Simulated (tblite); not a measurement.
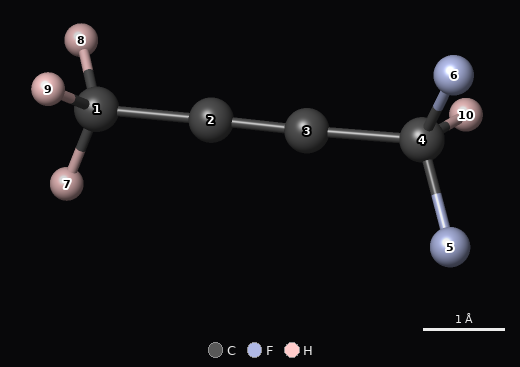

This is the input geometry for a relaxation of C$_{4}$H$_{4}$F$_{2}$. Style: ball-and-stick. Shown at a tilt.

Method: GFN2-xTB geometry optimisation, gas phase in tblite 0.8.0.

```xyz
10

C    -2.0794   -0.0834   -0.1628
C    -0.6229   -0.0237   -0.1819
C     0.5959    0.0149   -0.1831
C     2.0532    0.0702   -0.2306
F     2.6030   -0.4485    0.9437
F     2.5273    1.3492   -0.4576
H    -2.4145   -0.9446    0.4492
H    -2.4997   -0.2085   -1.1936
H    -2.5313    0.8847    0.2082
H     2.3772   -0.6057   -1.0669
```

Predict the outcome.

Answer. The largest move after the best rigid fit is that of F5, 0.088 Å. Largest moves by element: F 0.088 Å, H 0.085 Å, C 0.079 Å. Some distances before and after: C1–H9 1.131 → 1.089 Å, C4–F5 1.397 → 1.360 Å, C1–H8 1.120 → 1.089 Å, C4–F6 1.383 → 1.360 Å. Among the angles between lasting bonds that change: C3–C4–H10 106.8° → 112.3°, H8–C1–H9 104.3° → 109.2°, F5–C4–F6 110.3° → 106.1°. The energy falls by 4.35 kcal/mol in 30 geometry steps.

Step by step:

```json
{"step": "0", "E − E(0), kcal/mol": "0.00"}
{"step": "1", "E − E(0), kcal/mol": "-0.91"}
{"step": "2", "E − E(0), kcal/mol": "-3.40"}
{"step": "3", "E − E(0), kcal/mol": "-3.84"}
{"step": "4", "E − E(0), kcal/mol": "-4.03"}
{"step": "5", "E − E(0), kcal/mol": "-4.09"}
{"step": "6", "E − E(0), kcal/mol": "-4.17"}
{"step": "7", "E − E(0), kcal/mol": "-4.20"}
{"step": "8", "E − E(0), kcal/mol": "-4.22"}
{"step": "9", "E − E(0), kcal/mol": "-4.24"}
{"step": "10", "E − E(0), kcal/mol": "-4.26"}
{"step": "11", "E − E(0), kcal/mol": "-4.27"}
{"step": "12", "E − E(0), kcal/mol": "-4.28"}
{"step": "13", "E − E(0), kcal/mol": "-4.28"}
{"step": "14", "E − E(0), kcal/mol": "-4.30"}
{"step": "15", "E − E(0), kcal/mol": "-4.31"}
{"step": "16", "E − E(0), kcal/mol": "-4.31"}
{"step": "17", "E − E(0), kcal/mol": "-4.32"}
{"step": "18", "E − E(0), kcal/mol": "-4.32"}
{"step": "19", "E − E(0), kcal/mol": "-4.33"}
{"step": "21", "E − E(0), kcal/mol": "-4.33"}
{"step": "22", "E − E(0), kcal/mol": "-4.33"}
{"step": "23", "E − E(0), kcal/mol": "-4.34"}
{"step": "24", "E − E(0), kcal/mol": "-4.34"}
{"step": "25", "E − E(0), kcal/mol": "-4.35"}
{"step": "26", "E − E(0), kcal/mol": "-4.35"}
{"step": "27", "E − E(0), kcal/mol": "-4.35"}
{"step": "28", "E − E(0), kcal/mol": "-4.35"}
{"step": "29", "E − E(0), kcal/mol": "-4.35"}
{"step": "30", "E − E(0), kcal/mol": "-4.35"}
```

The structure at the end:

```xyz
10

C    -2.0720   -0.0710   -0.1663
C    -0.6328   -0.0307   -0.1946
C     0.5654   -0.0208   -0.2470
C     2.0158    0.0365   -0.2518
F     2.5337   -0.3963    0.9287
F     2.4620    1.3106   -0.4160
H    -2.4028   -0.8978    0.4607
H    -2.4597   -0.2092   -1.1747
H    -2.4579    0.8620    0.2414
H     2.4571   -0.5788   -1.0558
```

The end point in the same view:

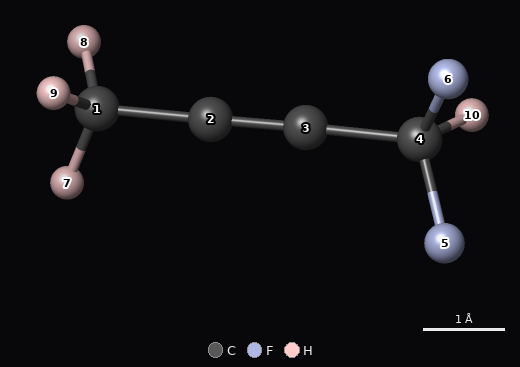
